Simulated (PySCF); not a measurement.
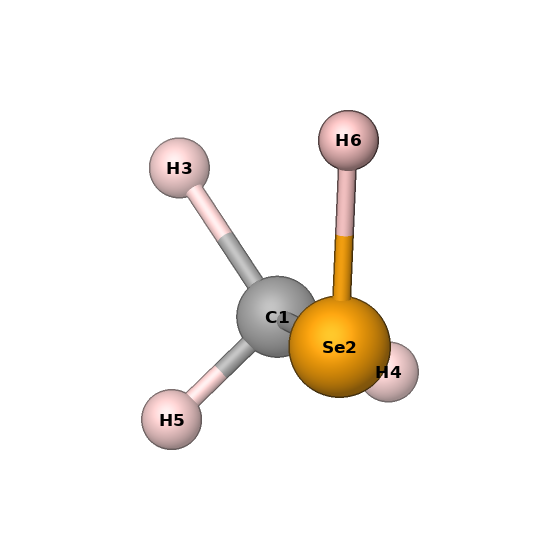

C1 lies behind Se2. The molecule seen a little off the Se2–C1 bond, Se2 in front. Depth is shown by fading: the farther an atom, the more it takes the colour of the background. Geometry: a frame of a GFN2-xTB molecular-dynamics simulation, not a minimum.

What is the torsion angle H6–Se2–C1–H3? The sign is positive where the front bond must turn clockwise to cover the back bond.

−29°, synperiplanar.

Time and hardware: the PBE0/pcSseg-1 NMR shielding run behind this (6 atoms in its input) needed 7.2 s of wall time on one thread (processor not recorded).
